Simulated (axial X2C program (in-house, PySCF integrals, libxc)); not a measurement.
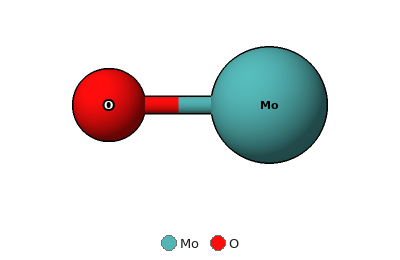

The molecule at the reference distance of 1.685 Å.

# Relativistic diatomic calculation for MoO

MoO, single determinant with M_S = 2 and |Λ| = 1. Computed at this level: M06, spin-free X2C-1e, Mo dyall-cv3z, O dyall-av3z (cores contracted) (axial X2C program (in-house, PySCF integrals, libxc)).

Input file:
```
{"zs": [42, 8], "q": 0, "bas": ["dyall-cv3z", "dyall-av3z"], "levels": ["PBE0", "HF", "M06"], "cc": true, "r0": 1.78, "thr": -1.0, "nmax": 90, "npts": 10, "nst": 2, "ntry": 6}
```

The line is the task of a batch: nuclear charges, charge, bases, the levels to run, a first guess of the distance and further settings. This report covers M06 without spin-orbit coupling. The log is that of the reference distance 1.685 Å.

Hardware: 1 thread of INTEL XEON PLATINUM @ 2.10GHz (Emerald Rapids), 24 GiB of memory available, shared host.

Launched within a batch (the task file carries these settings):
```bash
python <driver script> task.json out
```

The program's output:
```
spin-free X2C-1e  M06
basis functions 208  fitting functions 965  grid points 5072
iter        total energy     max residual
   1      -4123.708824350     3.06e-01
   2      -4123.713414832     1.54e-02
   3      -4123.714741050     6.70e-02
   4      -4123.715030687     2.65e-03
   5      -4123.715080808     1.30e-02
   6      -4123.715106023     3.86e-04
   7      -4123.715109804     1.50e-03
   8      -4123.715110852     1.23e-04
   9      -4123.715110925     2.59e-05
  10      -4123.715110930     1.13e-05
converged
one-electron -5897.11618280  Coulomb 1801.23972629  exact exchange -35.30307174  xc functional -98.05697311  nuclear repulsion 105.52139043
```

The points of the curve:

```csv
R (Å),E (hartree),"dipole (D; origin at the first atom, positive when the second is positive)",highest filled (eV),lowest empty (eV)
1.584,−4123.704935,−2.46,−4.64,−2.10
1.634,−4123.712887,−2.96,−4.87,−2.27
1.685,−4123.715111,−3.44,−5.08,−2.43
1.744,−4123.712167,−3.97,−5.30,−2.62
1.803,−4123.704874,−4.45,−5.48,−2.78
```

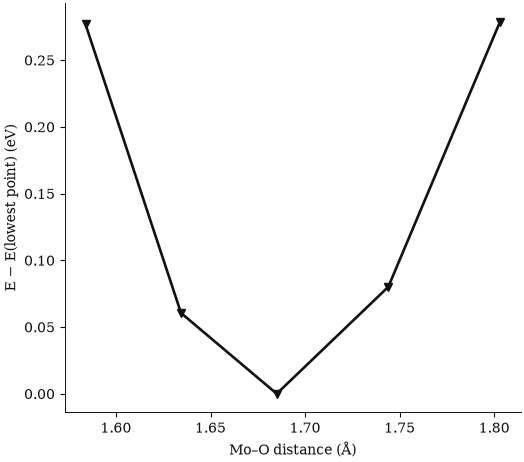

Energy at 5 bond lengths, for one set of occupations held fixed; the line joins the points. A polynomial of degree 3 through 5 points gives rₑ = 1.683 Å, ωₑ = 967.4 cm⁻¹ and Bₑ = 0.4330 cm⁻¹. The minimum lies 5.44 eV below Mo + O, each computed as one determinant at the same level.

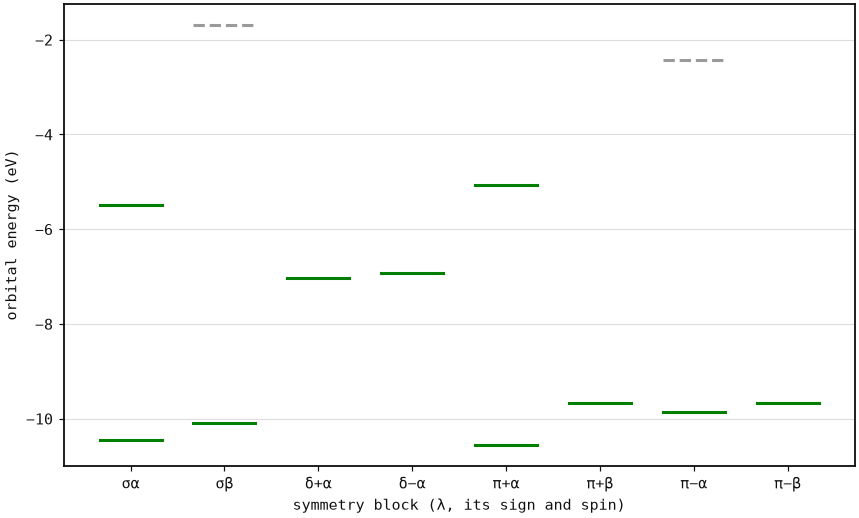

Orbital energies near the frontier at 1.69 Å, filled (solid) and empty (dashed); a label such as π−α means λ = −1 and α spin. The highest filled orbital (π+α; 55 % Mo d, 23 % O p) lies at −5.08 eV, the lowest empty one (π−α; 50 % Mo d, 26 % Mo p) at −2.43 eV.

Key numbers:

| quantity | value |
| --- | --- |
| outcome | converged |
| bond length rₑ | 1.683 Å |
| ωₑ | 967.4 cm⁻¹ |
| energy at the minimum | −4123.71511 hartree |
| depth below the fragments | 5.44 eV |
| largest ⟨S²⟩ along the curve | 6.05 |
| wall time | 14 s |
| peak memory | 0.78 GiB |

Remarks:

To bear in mind: 5 of the 10 points asked for were kept.
